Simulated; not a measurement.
Molecular dynamics, with input and output: ZrH5SO3F (part 1 of 5)

System: ZrH5SO3F.
Method: RKS B3LYP-D4/def2-SVP.

It belongs to a series of runs on one base structure; here: dynamics from the highest image of the converged band.

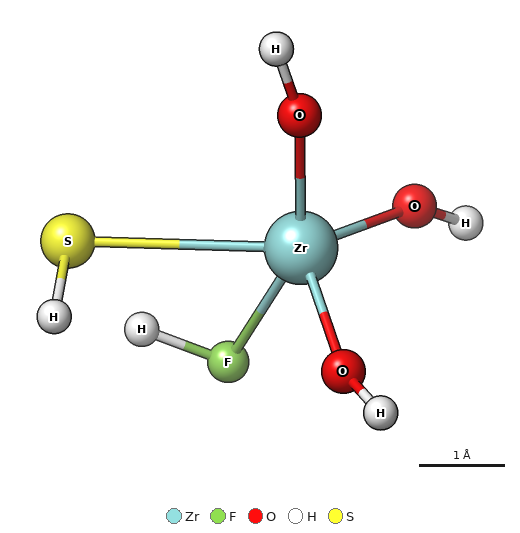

**Figure 1.** The starting structure (ball-and-stick view, seen at a tilt). Sticks mark near contacts.

Results in brief

- outcome: finished
- mean temperature over the second half: 323 K
- trajectory: 200 steps, 100 fs
- ensemble: nve
- temperature in the input: 100.0 K
- time step: 0.5 fs
- potential energy (last step): −21053.6963 eV
- mean-field energy (last step): −21053.3058 eV
- largest force (length of the vector) (last step): 1.657 eV/Å
- hardware: 4 threads of Arm Neoverse V2, 24 GiB of memory available, shared host
- wall time: 7.5 min (CPU time 29 min)
- peak memory: 0.34 GiB

So short a trajectory is not equilibrated.

The input
```yaml
crystal:
  periodic: [false, false, false]
  atoms:
    - { symbol: Zr, position_ang: [0.099039, 0.098645, 0.078547] }
    - { symbol: F, position_ang: [0.776202, -0.44858, 2.125109] }
    - { symbol: O, position_ang: [1.726008, -0.50166, -0.749156] }
    - { symbol: H, position_ang: [2.340794, -0.79453, -1.425014] }
    - { symbol: O, position_ang: [-0.723989, 1.27175, -1.204317] }
    - { symbol: H, position_ang: [-1.101133, 2.037091, -1.64121] }
    - { symbol: O, position_ang: [-1.25792, -1.262003, 0.27126] }
    - { symbol: H, position_ang: [-1.569643, -2.119806, 0.569399] }
    - { symbol: S, position_ang: [0.64255, 2.219768, 1.753048] }
    - { symbol: H, position_ang: [1.897388, 2.345752, 1.257912] }
    - { symbol: H, position_ang: [0.867001, 0.667174, 2.317821] }
basis:
  gaussian: { orbitals: def2-SVP }
hamiltonian:
  xc: b3lyp
  dispersion: d4
md:
  timestep: 0.5
  n_steps: 200
  ensemble: nve
  temperature: 100.0
  initial_velocities: maxwell_boltzmann
  seed: 3503
```

Run as:
```bash
dft run input.yaml --threads 4 --pin off --max-ram 5120MiB --backend cpu --events-out ev --progress --plain --runs-dir out
```

What the program printed
```
Engine: dft, aarch64-unknown-linux-gnu
Functional definition: B3LYP
  parameter a0 = 0.2
  parameter ax = 0.72
  parameter ac = 0.81
  exchange = (1 - a0 - ax)*slater_x + ax*b88_x + a0*exact_x
  correlation = (1 - ac)*vwn_rpa_c + ac*lyp_c
1355 factors; integrals over basis functions are off by at most 2.5e-4 eV
mean field evaluation 1: about -21035.8434 eV, gradient 9.9e1 eV
mean field evaluation 2: about -20940.1446 eV, gradient 2.4e2 eV
mean field evaluation 4: about -21052.6078 eV, gradient 1.2e1 eV
mean field evaluation 8: about -21052.9449 eV, gradient 3.1e-1 eV
mean field evaluation 16: about -21052.9451 eV, gradient 4.6e-5 eV
mean field -21052.94512757 eV, -773.6814632394 hartree, gradient 1.8e-5 eV, S^2 0.000000; 0 other end points of the search recorded, 0 dependent functions left out
the calculation of the forces begins
reference -21052.94549760 eV, -773.6814768380 hartree; 33, 33 occupied and 97, 97 virtual orbitals, 1355 factors
md step     0: t =     0.00 fs  T =   100.0 K  F+E_penalty+E_count = -21053.36291590 eV  E_kin = 0.116334 eV  conserved = -21053.24658190 eV  (29 SCF iters)
these checks for a lower state are left out or cut short: starts, cluster_reference, orbital_swaps, neighbouring_geometries, increment
1355 factors; integrals over basis functions are off by at most 2.5e-4 eV
mean field -21052.94216787 eV, -773.6813544723 hartree, gradient 1.1e-5 eV, S^2 0.000000; 0 other end points of the search recorded, 0 dependent functions left out
the calculation of the forces begins
reference -21052.94253782 eV, -773.6813680680 hartree; 33, 33 occupied and 97, 97 virtual orbitals, 1355 factors
md step     1: t =     0.50 fs  T =    97.5 K  F+E_penalty+E_count = -21053.35993260 eV  E_kin = 0.113462 eV  conserved = -21053.24647028 eV  (34 SCF iters, 3 dispersion substeps)
[... from here on the SCF iterations and repeated set-up lines of each step are left out, up to the last step ...]
md step     2: t =     1.00 fs  T =    91.3 K  F+E_penalty+E_count = -21053.35238904 eV  E_kin = 0.106155 eV  conserved = -21053.24623407 eV  (33 SCF iters, 3 dispersion substeps)
md step     3: t =     1.50 fs  T =    84.2 K  F+E_penalty+E_count = -21053.34391513 eV  E_kin = 0.097920 eV  conserved = -21053.24599506 eV  (33 SCF iters, 3 dispersion substeps)
md step     4: t =     2.00 fs  T =    79.4 K  F+E_penalty+E_count = -21053.33823561 eV  E_kin = 0.092378 eV  conserved = -21053.24585726 eV  (33 SCF iters, 3 dispersion substeps)
md step     5: t =     2.50 fs  T =    78.8 K  F+E_penalty+E_count = -21053.33751497 eV  E_kin = 0.091641 eV  conserved = -21053.24587424 eV  (33 SCF iters, 3 dispersion substeps)
md step     6: t =     3.00 fs  T =    82.0 K  F+E_penalty+E_count = -21053.34148916 eV  E_kin = 0.095450 eV  conserved = -21053.24603923 eV  (34 SCF iters, 3 dispersion substeps)
md step     7: t =     3.50 fs  T =    87.1 K  F+E_penalty+E_count = -21053.34758219 eV  E_kin = 0.101297 eV  conserved = -21053.24628482 eV  (34 SCF iters, 3 dispersion substeps)
md step     8: t =     4.00 fs  T =    90.7 K  F+E_penalty+E_count = -21053.35198312 eV  E_kin = 0.105483 eV  conserved = -21053.24650050 eV  (34 SCF iters, 3 dispersion substeps)
md step     9: t =     4.50 fs  T =    90.1 K  F+E_penalty+E_count = -21053.35139990 eV  E_kin = 0.104831 eV  conserved = -21053.24656905 eV  (34 SCF iters, 3 dispersion substeps)
md step    10: t =     5.00 fs  T =    84.6 K  F+E_penalty+E_count = -21053.34486291 eV  E_kin = 0.098433 eV  conserved = -21053.24642961 eV  (33 SCF iters, 3 dispersion substeps)
md step    11: t =     5.50 fs  T =    76.0 K  F+E_penalty+E_count = -21053.33460036 eV  E_kin = 0.088463 eV  conserved = -21053.24613717 eV  (33 SCF iters, 3 dispersion substeps)
md step    12: t =     6.00 fs  T =    68.1 K  F+E_penalty+E_count = -21053.32512563 eV  E_kin = 0.079265 eV  conserved = -21053.24586060 eV  (33 SCF iters, 3 dispersion substeps)
md step    13: t =     6.50 fs  T =    64.4 K  F+E_penalty+E_count = -21053.32065181 eV  E_kin = 0.074871 eV  conserved = -21053.24578102 eV  (34 SCF iters, 3 dispersion substeps)
md step    14: t =     7.00 fs  T =    65.7 K  F+E_penalty+E_count = -21053.32238275 eV  E_kin = 0.076430 eV  conserved = -21053.24595279 eV  (33 SCF iters, 3 dispersion substeps)
md step    15: t =     7.50 fs  T =    70.0 K  F+E_penalty+E_count = -21053.32770973 eV  E_kin = 0.081453 eV  conserved = -21053.24625722 eV  (34 SCF iters, 3 dispersion substeps)
md step    16: t =     8.00 fs  T =    73.5 K  F+E_penalty+E_count = -21053.33197645 eV  E_kin = 0.085478 eV  conserved = -21053.24649878 eV  (34 SCF iters, 3 dispersion substeps)
md step    17: t =     8.50 fs  T =    73.0 K  F+E_penalty+E_count = -21053.33142327 eV  E_kin = 0.084877 eV  conserved = -21053.24654624 eV  (31 SCF iters, 3 dispersion substeps)
md step    18: t =     9.00 fs  T =    67.8 K  F+E_penalty+E_count = -21053.32522801 eV  E_kin = 0.078830 eV  conserved = -21053.24639752 eV  (34 SCF iters, 3 dispersion substeps)
md step    19: t =     9.50 fs  T =    59.7 K  F+E_penalty+E_count = -21053.31561240 eV  E_kin = 0.069464 eV  conserved = -21053.24614844 eV  (33 SCF iters, 3 dispersion substeps)
md step    20: t =    10.00 fs  T =    52.0 K  F+E_penalty+E_count = -21053.30641074 eV  E_kin = 0.060488 eV  conserved = -21053.24592264 eV  (33 SCF iters, 3 dispersion substeps)
md step    21: t =    10.50 fs  T =    47.6 K  F+E_penalty+E_count = -21053.30114309 eV  E_kin = 0.055327 eV  conserved = -21053.24581602 eV  (25 SCF iters, 3 dispersion substeps)
md step    22: t =    11.00 fs  T =    47.8 K  F+E_penalty+E_count = -21053.30148401 eV  E_kin = 0.055614 eV  conserved = -21053.24586992 eV  (26 SCF iters, 3 dispersion substeps)
md step    23: t =    11.50 fs  T =    52.0 K  F+E_penalty+E_count = -21053.30659764 eV  E_kin = 0.060536 eV  conserved = -21053.24606189 eV  (26 SCF iters, 3 dispersion substeps)
md step    24: t =    12.00 fs  T =    57.7 K  F+E_penalty+E_count = -21053.31348738 eV  E_kin = 0.067174 eV  conserved = -21053.24631351 eV  (34 SCF iters, 3 dispersion substeps)
md step    25: t =    12.50 fs  T =    61.7 K  F+E_penalty+E_count = -21053.31826156 eV  E_kin = 0.071753 eV  conserved = -21053.24650827 eV  (34 SCF iters, 3 dispersion substeps)
md step    26: t =    13.00 fs  T =    61.4 K  F+E_penalty+E_count = -21053.31797000 eV  E_kin = 0.071434 eV  conserved = -21053.24653592 eV  (33 SCF iters, 3 dispersion substeps)
md step    27: t =    13.50 fs  T =    56.7 K  F+E_penalty+E_count = -21053.31228639 eV  E_kin = 0.065929 eV  conserved = -21053.24635746 eV  (33 SCF iters, 3 dispersion substeps)
md step    28: t =    14.00 fs  T =    49.8 K  F+E_penalty+E_count = -21053.30403761 eV  E_kin = 0.057981 eV  conserved = -21053.24605615 eV  (33 SCF iters, 3 dispersion substeps)
md step    29: t =    14.50 fs  T =    44.7 K  F+E_penalty+E_count = -21053.29786729 eV  E_kin = 0.052053 eV  conserved = -21053.24581402 eV  (24 SCF iters, 3 dispersion substeps)
md step    30: t =    15.00 fs  T =    44.4 K  F+E_penalty+E_count = -21053.29746283 eV  E_kin = 0.051669 eV  conserved = -21053.24579426 eV  (25 SCF iters, 3 dispersion substeps)
md step    31: t =    15.50 fs  T =    49.1 K  F+E_penalty+E_count = -21053.30311936 eV  E_kin = 0.057107 eV  conserved = -21053.24601234 eV  (26 SCF iters, 3 dispersion substeps)
md step    32: t =    16.00 fs  T =    56.0 K  F+E_penalty+E_count = -21053.31151313 eV  E_kin = 0.065192 eV  conserved = -21053.24632151 eV  (34 SCF iters, 3 dispersion substeps)
md step    33: t =    16.50 fs  T =    61.3 K  F+E_penalty+E_count = -21053.31788900 eV  E_kin = 0.071359 eV  conserved = -21053.24652985 eV  (34 SCF iters, 3 dispersion substeps)
md step    34: t =    17.00 fs  T =    62.3 K  F+E_penalty+E_count = -21053.31896563 eV  E_kin = 0.072433 eV  conserved = -21053.24653269 eV  (33 SCF iters, 3 dispersion substeps)
md step    35: t =    17.50 fs  T =    58.7 K  F+E_penalty+E_count = -21053.31458775 eV  E_kin = 0.068233 eV  conserved = -21053.24635460 eV  (34 SCF iters, 3 dispersion substeps)
md step    36: t =    18.00 fs  T =    52.7 K  F+E_penalty+E_count = -21053.30742523 eV  E_kin = 0.061322 eV  conserved = -21053.24610368 eV  (34 SCF iters, 3 dispersion substeps)
md step    37: t =    18.50 fs  T =    47.7 K  F+E_penalty+E_count = -21053.30134119 eV  E_kin = 0.055440 eV  conserved = -21053.24590078 eV  (25 SCF iters, 3 dispersion substeps)
md step    38: t =    19.00 fs  T =    46.1 K  F+E_penalty+E_count = -21053.29949568 eV  E_kin = 0.053665 eV  conserved = -21053.24583061 eV  (31 SCF iters, 3 dispersion substeps)
md step    39: t =    19.50 fs  T =    49.1 K  F+E_penalty+E_count = -21053.30298923 eV  E_kin = 0.057070 eV  conserved = -21053.24591944 eV  (25 SCF iters, 3 dispersion substeps)
md step    40: t =    20.00 fs  T =    55.3 K  F+E_penalty+E_count = -21053.31043287 eV  E_kin = 0.064301 eV  conserved = -21053.24613187 eV  (25 SCF iters, 3 dispersion substeps)
md step    41: t =    20.50 fs  T =    62.0 K  F+E_penalty+E_count = -21053.31852027 eV  E_kin = 0.072142 eV  conserved = -21053.24637873 eV  (33 SCF iters, 3 dispersion substeps)
md step    42: t =    21.00 fs  T =    66.1 K  F+E_penalty+E_count = -21053.32345513 eV  E_kin = 0.076913 eV  conserved = -21053.24654176 eV  (34 SCF iters, 3 dispersion substeps)
md step    43: t =    21.50 fs  T =    65.6 K  F+E_penalty+E_count = -21053.32280395 eV  E_kin = 0.076281 eV  conserved = -21053.24652258 eV  (34 SCF iters, 3 dispersion substeps)
md step    44: t =    22.00 fs  T =    60.8 K  F+E_penalty+E_count = -21053.31698166 eV  E_kin = 0.070674 eV  conserved = -21053.24630744 eV  (34 SCF iters, 3 dispersion substeps)
md step    45: t =    22.50 fs  T =    54.5 K  F+E_penalty+E_count = -21053.30939141 eV  E_kin = 0.063387 eV  conserved = -21053.24600423 eV  (33 SCF iters, 3 dispersion substeps)
md step    46: t =    23.00 fs  T =    50.6 K  F+E_penalty+E_count = -21053.30471047 eV  E_kin = 0.058910 eV  conserved = -21053.24580062 eV  (25 SCF iters, 3 dispersion substeps)
md step    47: t =    23.50 fs  T =    51.8 K  F+E_penalty+E_count = -21053.30604837 eV  E_kin = 0.060214 eV  conserved = -21053.24583439 eV  (25 SCF iters, 3 dispersion substeps)
md step    48: t =    24.00 fs  T =    57.4 K  F+E_penalty+E_count = -21053.31288941 eV  E_kin = 0.066806 eV  conserved = -21053.24608292 eV  (25 SCF iters, 3 dispersion substeps)
md step    49: t =    24.50 fs  T =    64.5 K  F+E_penalty+E_count = -21053.32143003 eV  E_kin = 0.075050 eV  conserved = -21053.24638053 eV  (34 SCF iters, 3 dispersion substeps)
md step    50: t =    25.00 fs  T =    69.2 K  F+E_penalty+E_count = -21053.32706507 eV  E_kin = 0.080519 eV  conserved = -21053.24654650 eV  (34 SCF iters, 3 dispersion substeps)
md step    51: t =    25.50 fs  T =    69.3 K  F+E_penalty+E_count = -21053.32713815 eV  E_kin = 0.080634 eV  conserved = -21053.24650423 eV  (34 SCF iters, 3 dispersion substeps)
md step    52: t =    26.00 fs  T =    65.2 K  F+E_penalty+E_count = -21053.32217956 eV  E_kin = 0.075878 eV  conserved = -21053.24630132 eV  (33 SCF iters, 3 dispersion substeps)
md step    53: t =    26.50 fs  T =    59.5 K  F+E_penalty+E_count = -21053.31525133 eV  E_kin = 0.069198 eV  conserved = -21053.24605288 eV  (33 SCF iters, 3 dispersion substeps)
md step    54: t =    27.00 fs  T =    55.3 K  F+E_penalty+E_count = -21053.31018866 eV  E_kin = 0.064314 eV  conserved = -21053.24587434 eV  (34 SCF iters, 3 dispersion substeps)
md step    55: t =    27.50 fs  T =    55.0 K  F+E_penalty+E_count = -21053.30978000 eV  E_kin = 0.063942 eV  conserved = -21053.24583844 eV  (26 SCF iters, 3 dispersion substeps)
md step    56: t =    28.00 fs  T =    59.0 K  F+E_penalty+E_count = -21053.31459917 eV  E_kin = 0.068642 eV  conserved = -21053.24595766 eV  (34 SCF iters, 3 dispersion substeps)
md step    57: t =    28.50 fs  T =    65.9 K  F+E_penalty+E_count = -21053.32279728 eV  E_kin = 0.076613 eV  conserved = -21053.24618455 eV  (34 SCF iters, 3 dispersion substeps)
md step    58: t =    29.00 fs  T =    72.6 K  F+E_penalty+E_count = -21053.33087326 eV  E_kin = 0.084452 eV  conserved = -21053.24642157 eV  (31 SCF iters, 3 dispersion substeps)
md step    59: t =    29.50 fs  T =    76.2 K  F+E_penalty+E_count = -21053.33522546 eV  E_kin = 0.088674 eV  conserved = -21053.24655125 eV  (33 SCF iters, 3 dispersion substeps)
md step    60: t =    30.00 fs  T =    75.2 K  F+E_penalty+E_count = -21053.33397993 eV  E_kin = 0.087491 eV  conserved = -21053.24648872 eV  (34 SCF iters, 3 dispersion substeps)
md step    61: t =    30.50 fs  T =    70.5 K  F+E_penalty+E_count = -21053.32825204 eV  E_kin = 0.082008 eV  conserved = -21053.24624413 eV  (33 SCF iters, 3 dispersion substeps)
md step    62: t =    31.00 fs  T =    65.3 K  F+E_penalty+E_count = -21053.32191334 eV  E_kin = 0.075966 eV  conserved = -21053.24594697 eV  (33 SCF iters, 3 dispersion substeps)
md step    63: t =    31.50 fs  T =    63.4 K  F+E_penalty+E_count = -21053.31956544 eV  E_kin = 0.073782 eV  conserved = -21053.24578319 eV  (33 SCF iters, 3 dispersion substeps)
md step    64: t =    32.00 fs  T =    66.9 K  F+E_penalty+E_count = -21053.32372632 eV  E_kin = 0.077863 eV  conserved = -21053.24586305 eV  (25 SCF iters, 3 dispersion substeps)
md step    65: t =    32.50 fs  T =    74.8 K  F+E_penalty+E_count = -21053.33318912 eV  E_kin = 0.087059 eV  conserved = -21053.24613016 eV  (34 SCF iters, 3 dispersion substeps)
md step    66: t =    33.00 fs  T =    83.8 K  F+E_penalty+E_count = -21053.34386492 eV  E_kin = 0.097459 eV  conserved = -21053.24640583 eV  (34 SCF iters, 3 dispersion substeps)
md step    67: t =    33.50 fs  T =    90.2 K  F+E_penalty+E_count = -21053.35146328 eV  E_kin = 0.104937 eV  conserved = -21053.24652598 eV  (33 SCF iters, 3 dispersion substeps)
md step    68: t =    34.00 fs  T =    92.5 K  F+E_penalty+E_count = -21053.35401086 eV  E_kin = 0.107569 eV  conserved = -21053.24644212 eV  (34 SCF iters, 3 dispersion substeps)
md step    69: t =    34.50 fs  T =    91.5 K  F+E_penalty+E_count = -21053.35267007 eV  E_kin = 0.106448 eV  conserved = -21053.24622157 eV  (34 SCF iters, 3 dispersion substeps)
md step    70: t =    35.00 fs  T =    90.1 K  F+E_penalty+E_count = -21053.35076926 eV  E_kin = 0.104784 eV  conserved = -21053.24598478 eV  (34 SCF iters, 3 dispersion substeps)
md step    71: t =    35.50 fs  T =    91.2 K  F+E_penalty+E_count = -21053.35195373 eV  E_kin = 0.106114 eV  conserved = -21053.24584022 eV  (26 SCF iters, 3 dispersion substeps)
md step    72: t =    36.00 fs  T =    96.8 K  F+E_penalty+E_count = -21053.35846852 eV  E_kin = 0.112621 eV  conserved = -21053.24584779 eV  (25 SCF iters, 3 dispersion substeps)
md step    73: t =    36.50 fs  T =   106.8 K  F+E_penalty+E_count = -21053.37019610 eV  E_kin = 0.124191 eV  conserved = -21053.24600496 eV  (25 SCF iters, 3 dispersion substeps)
md step    74: t =    37.00 fs  T =   119.0 K  F+E_penalty+E_count = -21053.38468708 eV  E_kin = 0.138437 eV  conserved = -21053.24625038 eV  (33 SCF iters, 3 dispersion substeps)
md step    75: t =    37.50 fs  T =   130.4 K  F+E_penalty+E_count = -21053.39814683 eV  E_kin = 0.151669 eV  conserved = -21053.24647832 eV  (34 SCF iters, 3 dispersion substeps)
md step    76: t =    38.00 fs  T =   138.0 K  F+E_penalty+E_count = -21053.40711265 eV  E_kin = 0.160539 eV  conserved = -21053.24657331 eV  (33 SCF iters, 3 dispersion substeps)
md step    77: t =    38.50 fs  T =   140.8 K  F+E_penalty+E_count = -21053.41023880 eV  E_kin = 0.163772 eV  conserved = -21053.24646695 eV  (34 SCF iters, 3 dispersion substeps)
md step    78: t =    39.00 fs  T =   140.2 K  F+E_penalty+E_count = -21053.40929406 eV  E_kin = 0.163098 eV  conserved = -21053.24619590 eV  (30 SCF iters, 3 dispersion substeps)
md step    79: t =    39.50 fs  T =   139.8 K  F+E_penalty+E_count = -21053.40852291 eV  E_kin = 0.162613 eV  conserved = -21053.24591031 eV  (33 SCF iters, 3 dispersion substeps)
md step    80: t =    40.00 fs  T =   143.1 K  F+E_penalty+E_count = -21053.41232088 eV  E_kin = 0.166529 eV  conserved = -21053.24579159 eV  (33 SCF iters, 3 dispersion substeps)
md step    81: t =    40.50 fs  T =   151.8 K  F+E_penalty+E_count = -21053.42250357 eV  E_kin = 0.176585 eV  conserved = -21053.24591889 eV  (33 SCF iters, 3 dispersion substeps)
md step    82: t =    41.00 fs  T =   164.1 K  F+E_penalty+E_count = -21053.43713304 eV  E_kin = 0.190930 eV  conserved = -21053.24620267 eV  (34 SCF iters, 3 dispersion substeps)
md step    83: t =    41.50 fs  T =   176.6 K  F+E_penalty+E_count = -21053.45185300 eV  E_kin = 0.205396 eV  conserved = -21053.24645702 eV  (33 SCF iters, 3 dispersion substeps)
md step    84: t =    42.00 fs  T =   185.8 K  F+E_penalty+E_count = -21053.46268930 eV  E_kin = 0.216151 eV  conserved = -21053.24653791 eV  (34 SCF iters, 3 dispersion substeps)
md step    85: t =    42.50 fs  T =   190.7 K  F+E_penalty+E_count = -21053.46827602 eV  E_kin = 0.221852 eV  conserved = -21053.24642451 eV  (34 SCF iters, 3 dispersion substeps)
md step    86: t =    43.00 fs  T =   192.6 K  F+E_penalty+E_count = -21053.47024994 eV  E_kin = 0.224048 eV  conserved = -21053.24620159 eV  (34 SCF iters, 3 dispersion substeps)
md step    87: t =    43.50 fs  T =   194.3 K  F+E_penalty+E_count = -21053.47200764 eV  E_kin = 0.226018 eV  conserved = -21053.24599000 eV  (32 SCF iters, 3 dispersion substeps)
md step    88: t =    44.00 fs  T =   198.5 K  F+E_penalty+E_count = -21053.47683223 eV  E_kin = 0.230945 eV  conserved = -21053.24588761 eV  (32 SCF iters, 3 dispersion substeps)
md step    89: t =    44.50 fs  T =   206.6 K  F+E_penalty+E_count = -21053.48633623 eV  E_kin = 0.240398 eV  conserved = -21053.24593801 eV  (33 SCF iters, 3 dispersion substeps)
md step    90: t =    45.00 fs  T =   218.0 K  F+E_penalty+E_count = -21053.49975195 eV  E_kin = 0.253629 eV  conserved = -21053.24612245 eV  (32 SCF iters, 3 dispersion substeps)
md step    91: t =    45.50 fs  T =   230.3 K  F+E_penalty+E_count = -21053.51422587 eV  E_kin = 0.267860 eV  conserved = -21053.24636589 eV  (33 SCF iters, 3 dispersion substeps)
md step    92: t =    46.00 fs  T =   240.2 K  F+E_penalty+E_count = -21053.52601780 eV  E_kin = 0.279461 eV  conserved = -21053.24655688 eV  (32 SCF iters, 3 dispersion substeps)
md step    93: t =    46.50 fs  T =   245.6 K  F+E_penalty+E_count = -21053.53225499 eV  E_kin = 0.285667 eV  conserved = -21053.24658836 eV  (32 SCF iters, 3 dispersion substeps)
md step    94: t =    47.00 fs  T =   246.0 K  F+E_penalty+E_count = -21053.53256853 eV  E_kin = 0.286150 eV  conserved = -21053.24641811 eV  (33 SCF iters, 3 dispersion substeps)
md step    95: t =    47.50 fs  T =   243.8 K  F+E_penalty+E_count = -21053.52968619 eV  E_kin = 0.283569 eV  conserved = -21053.24611698 eV  (34 SCF iters, 3 dispersion substeps)
md step    96: t =    48.00 fs  T =   242.8 K  F+E_penalty+E_count = -21053.52828012 eV  E_kin = 0.282424 eV  conserved = -21053.24585636 eV  (32 SCF iters, 3 dispersion substeps)
md step    97: t =    48.50 fs  T =   246.3 K  F+E_penalty+E_count = -21053.53234025 eV  E_kin = 0.286535 eV  conserved = -21053.24580548 eV  (31 SCF iters, 3 dispersion substeps)
md step    98: t =    49.00 fs  T =   255.0 K  F+E_penalty+E_count = -21053.54263548 eV  E_kin = 0.296631 eV  conserved = -21053.24600418 eV  (32 SCF iters, 3 dispersion substeps)
md step    99: t =    49.50 fs  T =   266.3 K  F+E_penalty+E_count = -21053.55613795 eV  E_kin = 0.309812 eV  conserved = -21053.24632621 eV  (32 SCF iters, 3 dispersion substeps)
md step   100: t =    50.00 fs  T =   276.2 K  F+E_penalty+E_count = -21053.56791614 eV  E_kin = 0.321340 eV  conserved = -21053.24657652 eV  (32 SCF iters, 3 dispersion substeps)
```
